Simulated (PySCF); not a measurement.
# C4H7Al: core binding energies at several levels of theory, part 2 of 3

PySCF 2.14.0. Atoms count from 0. The steps go on from the part before.

### Step 6. Core-electron binding energies: PBE, X2C

What the job is given:

```
{"job": {"kind": "xps", "xc": "PBE"}, "charge": 0, "multiplicity": 1}
Al     2.048073    -0.581771    -0.804187
C      0.444294    -0.448413     0.300076
C     -0.899362    -0.241356    -0.355873
C     -1.628805     0.354347     0.804385
C     -0.291508     0.867872     0.381567
H      3.255305    -1.523057    -0.371858
H      2.127464     0.274397    -2.146524
H      0.422942    -1.051940     1.225248
H     -1.192528    -0.304855    -1.403273
H     -2.500941     0.980433     0.579629
H     -1.709401    -0.222943     1.737995
H     -0.003110     1.860893     0.038649
```

Method: delta-SCF UKS PBE, pcX-2 on the ionised atom, pcseg-1 elsewhere, spin-free X2C.

What it wrote:

```text
ground state, core basis on atom 0 (Al), 151 functions
  cycle   1  E = -399.02759384  |g| = 4.59e-01
  cycle   2  E = -398.89593881  |g| = 8.31e-01
  cycle   3  E = -399.09002821  |g| = 6.67e-02
  cycle   4  E = -399.09134523  |g| = 3.06e-02
  cycle   5  E = -399.09154836  |g| = 1.09e-02
  cycle   6  E = -399.09158101  |g| = 1.54e-03
  cycle   7  E = -399.09158095  |g| = 6.14e-04
  cycle   8  E = -399.09158155  |g| = 1.57e-04
  E(ground) = -399.09189590 Eh
hole in Al 1s of atom 0
  cycle   1  E = -340.59252859  |g| = 4.04e+00
  cycle   2  E = -339.49407596  |g| = 2.49e+00
  cycle   3  E = -337.71636276  |g| = 1.91e+00
  cycle   4  E = -341.39392757  |g| = 6.04e-01
  cycle   5  E = -341.59384948  |g| = 1.85e-01
  cycle   6  E = -341.61530015  |g| = 5.81e-02
  cycle   7  E = -341.61735078  |g| = 3.41e-02
  cycle   8  E = -341.61793762  |g| = 7.18e-03
  cycle   9  E = -341.61796539  |g| = 1.22e-03
  cycle  10  E = -341.61796696  |g| = 6.10e-04
  cycle  11  E = -341.61796628  |g| = 2.59e-04
  E(ion) = -341.61829635 Eh   <S^2> = 0.7516   hole on atom = 1.000   binding energy = 1563.936 eV
hole in Al 2p of atom 0
  cycle   1  E = -395.86714916  |g| = 1.07e+00
  cycle   2  E = -394.69534573  |g| = 1.46e+00
  cycle   3  E = -395.83282911  |g| = 6.85e-01
  cycle   4  E = -396.12260324  |g| = 1.32e-01
  cycle   5  E = -396.13766656  |g| = 8.19e-02
  cycle   6  E = -396.14095389  |g| = 4.69e-02
  cycle   7  E = -396.14204558  |g| = 9.78e-03
  cycle   8  E = -396.14209602  |g| = 4.33e-03
  cycle   9  E = -396.14210506  |g| = 1.07e-03
  cycle  10  E = -396.14210486  |g| = 1.81e-04
  E(ion) = -396.14243607 Eh   <S^2> = 0.7530   hole on atom = 1.003   binding energy = 80.259 eV
  2p3/2 = 79.899 eV   2p1/2 = 80.396 eV
ground state, core basis on atom 1 (C), 140 functions
  cycle   1  E = -399.05133050  |g| = 7.45e-02
  cycle   2  E = -399.05115981  |g| = 3.38e-02
  cycle   3  E = -399.05099027  |g| = 4.29e-02
  cycle   4  E = -399.05146480  |g| = 3.28e-03
  cycle   5  E = -399.05146814  |g| = 5.32e-04
  cycle   6  E = -399.05146868  |g| = 1.86e-04
  E(ground) = -399.05146964 Eh
hole in C 1s of atom 1
  cycle   1  E = -387.84096716  |g| = 1.53e+00
  cycle   2  E = -386.48763625  |g| = 2.26e+00
  cycle   3  E = -388.34821212  |g| = 3.93e-01
  cycle   4  E = -388.39793328  |g| = 2.04e-01
  cycle   5  E = -388.41764140  |g| = 6.37e-02
  cycle   6  E = -388.41966523  |g| = 6.14e-03
  cycle   7  E = -388.41967965  |g| = 4.10e-03
  cycle   8  E = -388.41968780  |g| = 7.66e-04
  cycle   9  E = -388.41968799  |g| = 2.33e-04
  E(ion) = -388.41958197 Eh   <S^2> = 0.7620   hole on atom = 1.000   binding energy = 289.308 eV
ground state, core basis on atom 2 (C), 140 functions
  cycle   1  E = -399.05123943  |g| = 7.56e-02
  cycle   2  E = -399.05088848  |g| = 4.50e-02
  cycle   3  E = -399.05081980  |g| = 4.74e-02
  cycle   4  E = -399.05137725  |g| = 4.39e-03
  cycle   5  E = -399.05138408  |g| = 1.08e-03
  cycle   6  E = -399.05138278  |g| = 1.36e-04
  E(ground) = -399.05112361 Eh
hole in C 1s of atom 2
  cycle   1  E = -387.82214922  |g| = 1.54e+00
  cycle   2  E = -386.30603321  |g| = 2.36e+00
  cycle   3  E = -388.31962405  |g| = 4.09e-01
  cycle   4  E = -388.37148324  |g| = 2.19e-01
  cycle   5  E = -388.39156259  |g| = 9.00e-02
  cycle   6  E = -388.39558152  |g| = 9.97e-03
  cycle   7  E = -388.39562596  |g| = 5.26e-03
  cycle   8  E = -388.39564011  |g| = 1.02e-03
  cycle   9  E = -388.39564090  |g| = 3.19e-04
  E(ion) = -388.39539535 Eh   <S^2> = 0.7625   hole on atom = 1.000   binding energy = 289.957 eV
ground state, core basis on atom 3 (C), 140 functions
  cycle   1  E = -399.05028026  |g| = 7.33e-02
  cycle   2  E = -399.05013607  |g| = 3.01e-02
  cycle   3  E = -399.04998386  |g| = 3.88e-02
  cycle   4  E = -399.05034964  |g| = 3.18e-03
  cycle   5  E = -399.05035242  |g| = 5.89e-04
  cycle   6  E = -399.05035226  |g| = 1.51e-04
  E(ground) = -399.05040652 Eh
hole in C 1s of atom 3
  cycle   1  E = -387.82757810  |g| = 1.53e+00
  cycle   2  E = -384.56463970  |g| = 2.66e+00
  cycle   3  E = -388.10214277  |g| = 6.67e-01
  cycle   4  E = -388.31039143  |g| = 4.12e-01
  cycle   5  E = -388.38336241  |g| = 1.22e-01
  cycle   6  E = -388.39041540  |g| = 1.55e-02
  cycle   7  E = -388.39056252  |g| = 4.00e-03
  cycle   8  E = -388.39056985  |g| = 1.62e-03
  cycle   9  E = -388.39057200  |g| = 6.31e-04
  cycle  10  E = -388.39057194  |g| = 1.91e-04
  E(ion) = -388.39061074 Eh   <S^2> = 0.7616   hole on atom = 1.000   binding energy = 290.068 eV
```

It took 13 s on 1 thread of Arm Neoverse V2, shared host; peak memory 0.56 GiB.

Binding energies by hole, beside the orbital energy of the ground state; the difference holds orbital relaxation and, for a density functional, its self-interaction error:

```
       hole  stands for                 environment  ΔSCF (eV; 2p as the shell's mean)  −ε (eV)   ⟨S²⟩
Al1s on Al0         Al0  aluminium bonded to C, 2 H                            1563.94   1509.3  0.752
Al2p on Al0         Al0  aluminium bonded to C, 2 H                              80.06     68.6  0.753
  C1s on C1          C1  three-membered-ring carbon                             289.31    269.2  0.762
  C1s on C2      C2, C4  three-membered-ring carbon                             289.96    269.7  0.762
  C1s on C3          C3  three-membered-ring carbon                             290.07    269.5  0.762
```

Each hole run stands for the others of its class of like atoms.

With the spin-orbit splitting: Al0 2p3/2 79.90, 2p1/2 80.40 eV. The table gives each 2p level as the mean over the whole 2p shell (two parts 2p3/2, one part 2p1/2), which differs a little from the single hole in the log.

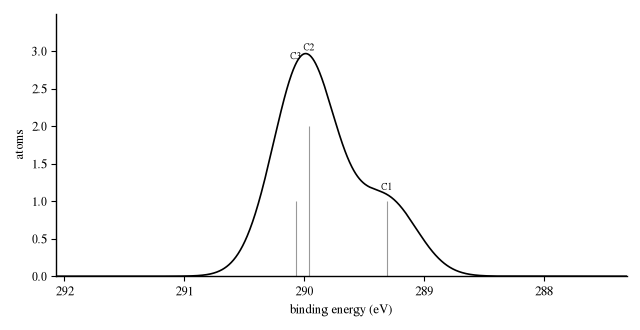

The C1s photoelectron lines, weighted by the number of atoms. Lines are broadened to a width of 0.60 eV (Gaussian).

### Step 7. Core holes by ΔSCF: HF, X2C

Settings changed since step 6:

```diff
@@ -1,2 +1,2 @@
-{"job": {"kind": "xps", "xc": "PBE"}, "charge": 0, "multiplicity": 1}
+{"job": {"kind": "xps", "xc": "HF"}, "charge": 0, "multiplicity": 1}
 Al     2.048073    -0.581771    -0.804187
```

Level: delta-SCF UKS HF, pcX-2 on the ionised atom, pcseg-1 elsewhere, spin-free X2C.

What it wrote:

```text
ground state, core basis on atom 0 (Al), 151 functions
  cycle   1  E = -397.75547620  |g| = 3.66e-01
  cycle   2  E = -397.80849231  |g| = 1.24e-01
  cycle   3  E = -397.81318004  |g| = 5.56e-02
  cycle   4  E = -397.81415512  |g| = 6.36e-03
  cycle   5  E = -397.81416961  |g| = 1.65e-03
  cycle   6  E = -397.81417096  |g| = 4.52e-04
  E(ground) = -397.81417096 Eh
hole in Al 1s of atom 0
  cycle   1  E = -339.22905753  |g| = 3.95e+00
  cycle   2  E = -340.14132521  |g| = 9.48e-01
  cycle   3  E = -340.21442021  |g| = 6.70e-02
  cycle   4  E = -340.21559279  |g| = 2.32e-02
  cycle   5  E = -340.21588880  |g| = 6.37e-03
  cycle   6  E = -340.21593305  |g| = 2.09e-03
  cycle   7  E = -340.21594182  |g| = 1.13e-03
  cycle   8  E = -340.21594457  |g| = 5.29e-04
  cycle   9  E = -340.21594532  |g| = 2.24e-04
  E(ion) = -340.21594532 Eh   <S^2> = 0.7541   hole on atom = 1.000   binding energy = 1567.328 eV
hole in Al 2p of atom 0
  cycle   1  E = -394.61928514  |g| = 1.05e+00
  cycle   2  E = -394.86818840  |g| = 3.12e-01
  cycle   3  E = -394.88136178  |g| = 3.17e-02
  cycle   4  E = -394.88186649  |g| = 1.49e-02
  cycle   5  E = -394.88200787  |g| = 3.96e-03
  cycle   6  E = -394.88203240  |g| = 1.39e-03
  cycle   7  E = -394.88203624  |g| = 7.06e-04
  cycle   8  E = -394.88203722  |g| = 3.26e-04
  E(ion) = -394.88203722 Eh   <S^2> = 0.7528   hole on atom = 1.003   binding energy = 79.787 eV
  2p3/2 = 79.602 eV   2p1/2 = 80.005 eV
ground state, core basis on atom 1 (C), 140 functions
  cycle   1  E = -397.77464645  |g| = 3.11e-02
  cycle   2  E = -397.77479197  |g| = 6.60e-03
  cycle   3  E = -397.77480304  |g| = 3.30e-03
  cycle   4  E = -397.77480602  |g| = 4.44e-04
  E(ground) = -397.77480602 Eh
hole in C 1s of atom 1
  cycle   1  E = -386.54890495  |g| = 1.50e+00
  cycle   2  E = -386.85585850  |g| = 8.84e-01
  cycle   3  E = -387.11856194  |g| = 1.23e-01
  cycle   4  E = -387.12528739  |g| = 2.69e-02
  cycle   5  E = -387.12594719  |g| = 1.59e-02
  cycle   6  E = -387.12639315  |g| = 9.15e-03
  cycle   7  E = -387.12663810  |g| = 3.25e-03
  cycle   8  E = -387.12666578  |g| = 1.19e-03
  cycle   9  E = -387.12666862  |g| = 5.00e-04
  E(ion) = -387.12666862 Eh   <S^2> = 0.7929   hole on atom = 1.000   binding energy = 289.751 eV
ground state, core basis on atom 2 (C), 140 functions
  cycle   1  E = -397.77422742  |g| = 3.13e-02
  cycle   2  E = -397.77435913  |g| = 7.85e-03
  cycle   3  E = -397.77437349  |g| = 3.61e-03
  cycle   4  E = -397.77437695  |g| = 4.56e-04
  E(ground) = -397.77437695 Eh
hole in C 1s of atom 2
  cycle   1  E = -386.52840947  |g| = 1.51e+00
  cycle   2  E = -386.81179931  |g| = 9.26e-01
  cycle   3  E = -387.09645907  |g| = 1.32e-01
  cycle   4  E = -387.10437349  |g| = 2.88e-02
  cycle   5  E = -387.10514777  |g| = 1.69e-02
  cycle   6  E = -387.10560530  |g| = 1.03e-02
  cycle   7  E = -387.10592681  |g| = 3.87e-03
  cycle   8  E = -387.10597273  |g| = 1.29e-03
  cycle   9  E = -387.10597676  |g| = 6.08e-04
  cycle  10  E = -387.10597758  |g| = 2.99e-04
  E(ion) = -387.10597758 Eh   <S^2> = 0.7985   hole on atom = 1.000   binding energy = 290.302 eV
ground state, core basis on atom 3 (C), 140 functions
  cycle   1  E = -397.77210636  |g| = 2.81e-02
  cycle   2  E = -397.77220698  |g| = 6.48e-03
  cycle   3  E = -397.77221673  |g| = 3.22e-03
  cycle   4  E = -397.77221936  |g| = 3.86e-04
  E(ground) = -397.77221936 Eh
hole in C 1s of atom 3
  cycle   1  E = -386.52522049  |g| = 1.50e+00
  cycle   2  E = -386.85347071  |g| = 8.32e-01
  cycle   3  E = -387.08167872  |g| = 1.19e-01
  cycle   4  E = -387.08801807  |g| = 2.76e-02
  cycle   5  E = -387.08873021  |g| = 1.67e-02
  cycle   6  E = -387.08922953  |g| = 9.49e-03
  cycle   7  E = -387.08948509  |g| = 3.35e-03
  cycle   8  E = -387.08951528  |g| = 1.05e-03
  cycle   9  E = -387.08951776  |g| = 3.80e-04
  E(ion) = -387.08951776 Eh   <S^2> = 0.7932   hole on atom = 1.000   binding energy = 290.691 eV
```

Wall time 12 s (1 thread of Arm Neoverse V2, shared host); peak memory 0.56 GiB.

Binding energies by hole, beside the orbital energy of the ground state; the difference holds orbital relaxation and, for a density functional, its self-interaction error:

```
       hole  stands for                 environment  ΔSCF (eV; 2p as the shell's mean)  −ε (eV)   ⟨S²⟩
Al1s on Al0         Al0  aluminium bonded to C, 2 H                            1567.33   1594.2  0.754
Al2p on Al0         Al0  aluminium bonded to C, 2 H                              79.74     86.9  0.753
  C1s on C1          C1  three-membered-ring carbon                             289.75    305.5  0.793
  C1s on C2      C2, C4  three-membered-ring carbon                             290.30    306.0  0.799
  C1s on C3          C3  three-membered-ring carbon                             290.69    306.0  0.793
```

Each hole run stands for the others of its class of like atoms.

With the spin-orbit splitting: Al0 2p3/2 79.60, 2p1/2 80.00 eV. The table gives each 2p level as the mean over the whole 2p shell (two parts 2p3/2, one part 2p1/2), which differs a little from the single hole in the log.

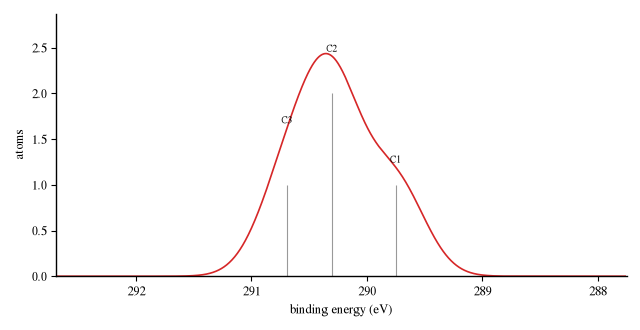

The C1s photoelectron lines, weighted by the number of atoms. Lines are broadened to a width of 0.60 eV (Gaussian).

### Step 8. Core holes by ΔSCF: SCAN, X2C

Settings changed since step 7:

```diff
@@ -1,2 +1,2 @@
-{"job": {"kind": "xps", "xc": "HF"}, "charge": 0, "multiplicity": 1}
+{"job": {"kind": "xps", "basis": "pcX-1"}, "charge": 0, "multiplicity": 1}
 Al     2.048073    -0.581771    -0.804187
```

With the program's defaults for keys left out, this is: delta-SCF UKS SCAN, pcX-1 on the ionised atom, pcseg-1 elsewhere, spin-free X2C.

What it wrote:

```text
ground state, core basis on atom 0 (Al), 131 functions
  cycle   1  E = -399.29424244  |g| = 4.43e-01
  cycle   2  E = -399.21986980  |g| = 6.79e-01
  cycle   3  E = -399.35228839  |g| = 5.34e-02
  cycle   4  E = -399.35307031  |g| = 2.48e-02
  cycle   5  E = -399.35321776  |g| = 7.77e-03
  cycle   6  E = -399.35323282  |g| = 1.20e-03
  cycle   7  E = -399.35323213  |g| = 5.67e-04
  cycle   8  E = -399.35323488  |g| = 2.35e-04
  E(ground) = -399.35507228 Eh
hole in Al 1s of atom 0
  cycle   1  E = -340.77123101  |g| = 3.97e+00
  cycle   2  E = -340.03240829  |g| = 2.21e+00
  cycle   3  E = -338.20972373  |g| = 1.76e+00
  cycle   4  E = -341.66095197  |g| = 4.11e-01
  cycle   5  E = -341.75298381  |g| = 1.39e-01
  cycle   6  E = -341.76728249  |g| = 2.90e-02
  cycle   7  E = -341.76772522  |g| = 1.42e-02
  cycle   8  E = -341.76782409  |g| = 4.12e-03
  cycle   9  E = -341.76783368  |g| = 9.85e-04
  cycle  10  E = -341.76783347  |g| = 4.67e-04
  E(ion) = -341.77427725 Eh   <S^2> = 0.7522   hole on atom = 1.000   binding energy = 1566.853 eV
hole in Al 2p of atom 0
  cycle   1  E = -396.10308694  |g| = 1.06e+00
  cycle   2  E = -395.12716670  |g| = 1.29e+00
  cycle   3  E = -396.09001664  |g| = 6.55e-01
  cycle   4  E = -396.35262149  |g| = 1.39e-01
  cycle   5  E = -396.37284988  |g| = 6.31e-02
  cycle   6  E = -396.37448848  |g| = 3.50e-02
  cycle   7  E = -396.37510066  |g| = 9.27e-03
  cycle   8  E = -396.37514538  |g| = 3.95e-03
  cycle   9  E = -396.37515445  |g| = 1.11e-03
  cycle  10  E = -396.37515488  |g| = 2.28e-04
  E(ion) = -396.38401950 Eh   <S^2> = 0.7533   hole on atom = 1.003   binding energy = 80.846 eV
  2p3/2 = 80.332 eV   2p1/2 = 80.938 eV
ground state, core basis on atom 1 (C), 119 functions
  cycle   1  E = -399.27697406  |g| = 3.60e-02
  cycle   2  E = -399.27670995  |g| = 4.66e-02
  cycle   3  E = -399.27724512  |g| = 7.09e-03
  cycle   4  E = -399.27725747  |g| = 2.17e-03
  cycle   5  E = -399.27725909  |g| = 8.60e-04
  cycle   6  E = -399.27725946  |g| = 5.50e-05
  E(ground) = -399.31586258 Eh
hole in C 1s of atom 1
  cycle   1  E = -388.03601661  |g| = 1.51e+00
  cycle   2  E = -387.12827882  |g| = 1.96e+00
  cycle   3  E = -388.55285131  |g| = 3.86e-01
  cycle   4  E = -388.60692034  |g| = 1.49e-01
  cycle   5  E = -388.61731036  |g| = 5.16e-02
  cycle   6  E = -388.61866991  |g| = 4.79e-03
  cycle   7  E = -388.61868762  |g| = 2.51e-03
  cycle   8  E = -388.61869263  |g| = 1.63e-03
  cycle   9  E = -388.61869358  |g| = 7.17e-04
  cycle  10  E = -388.61869549  |g| = 2.87e-04
  E(ion) = -388.65656041 Eh   <S^2> = 0.7702   hole on atom = 1.000   binding energy = 290.054 eV
ground state, core basis on atom 2 (C), 119 functions
  cycle   1  E = -399.27728158  |g| = 4.34e-02
  cycle   2  E = -399.27660052  |g| = 6.54e-02
  cycle   3  E = -399.27768463  |g| = 5.58e-03
  cycle   4  E = -399.27768983  |g| = 4.00e-03
  cycle   5  E = -399.27769411  |g| = 7.69e-04
  cycle   6  E = -399.27769357  |g| = 1.80e-04
  E(ground) = -399.31634218 Eh
hole in C 1s of atom 2
  cycle   1  E = -388.01737453  |g| = 1.52e+00
  cycle   2  E = -387.04358697  |g| = 2.02e+00
  cycle   3  E = -388.52405556  |g| = 4.06e-01
  cycle   4  E = -388.58244685  |g| = 1.61e-01
  cycle   5  E = -388.59332284  |g| = 6.82e-02
  cycle   6  E = -388.59568037  |g| = 9.92e-03
  cycle   7  E = -388.59573446  |g| = 5.83e-03
  cycle   8  E = -388.59575770  |g| = 2.31e-03
  cycle   9  E = -388.59576597  |g| = 9.10e-04
  cycle  10  E = -388.59576585  |g| = 5.78e-04
  cycle  11  E = -388.59576649  |g| = 1.67e-04
  E(ion) = -388.63353318 Eh   <S^2> = 0.7744   hole on atom = 1.000   binding energy = 290.694 eV
ground state, core basis on atom 3 (C), 119 functions
  cycle   1  E = -399.27677533  |g| = 4.17e-02
  cycle   2  E = -399.27623112  |g| = 6.06e-02
  cycle   3  E = -399.27714236  |g| = 5.63e-03
  cycle   4  E = -399.27714247  |g| = 4.57e-03
  cycle   5  E = -399.27714845  |g| = 5.57e-04
  cycle   6  E = -399.27715052  |g| = 1.29e-04
  E(ground) = -399.31565284 Eh
hole in C 1s of atom 3
  cycle   1  E = -388.02072863  |g| = 1.51e+00
  cycle   2  E = -387.19531901  |g| = 1.91e+00
  cycle   3  E = -388.52660653  |g| = 3.76e-01
  cycle   4  E = -388.57117992  |g| = 1.75e-01
  cycle   5  E = -388.58686423  |g| = 5.71e-02
  cycle   6  E = -388.58851075  |g| = 7.05e-03
  cycle   7  E = -388.58853892  |g| = 4.48e-03
  cycle   8  E = -388.58855110  |g| = 2.28e-03
  cycle   9  E = -388.58855438  |g| = 1.04e-03
  cycle  10  E = -388.58855427  |g| = 5.97e-04
  cycle  11  E = -388.58855511  |g| = 1.59e-04
  E(ion) = -388.62609600 Eh   <S^2> = 0.7700   hole on atom = 1.000   binding energy = 290.878 eV
```

It took 18 s on 1 thread of Arm Neoverse V2, shared host; peak memory 0.56 GiB.

Binding energies by hole, beside the orbital energy of the ground state; the difference holds orbital relaxation and, for a density functional, its self-interaction error:

```
       hole  stands for                 environment  ΔSCF (eV; 2p as the shell's mean)  −ε (eV)   ⟨S²⟩
Al1s on Al0         Al0  aluminium bonded to C, 2 H                            1566.85   1518.0  0.752
Al2p on Al0         Al0  aluminium bonded to C, 2 H                              80.53     70.6  0.753
  C1s on C1          C1  three-membered-ring carbon                             290.05    273.5  0.770
  C1s on C2      C2, C4  three-membered-ring carbon                             290.69    274.1  0.774
  C1s on C3          C3  three-membered-ring carbon                             290.88    273.9  0.770
```

Each hole run stands for the others of its class of like atoms.

With the spin-orbit splitting: Al0 2p3/2 80.33, 2p1/2 80.94 eV. The table gives each 2p level as the mean over the whole 2p shell (two parts 2p3/2, one part 2p1/2), which differs a little from the single hole in the log.

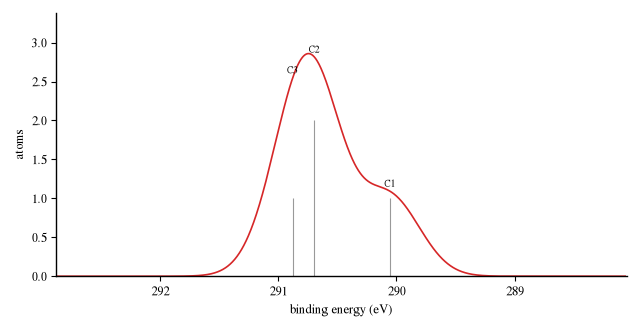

The C1s photoelectron lines, weighted by the number of atoms. Lines are broadened to a width of 0.60 eV (Gaussian).

(Part 2 of 3 ends here.)
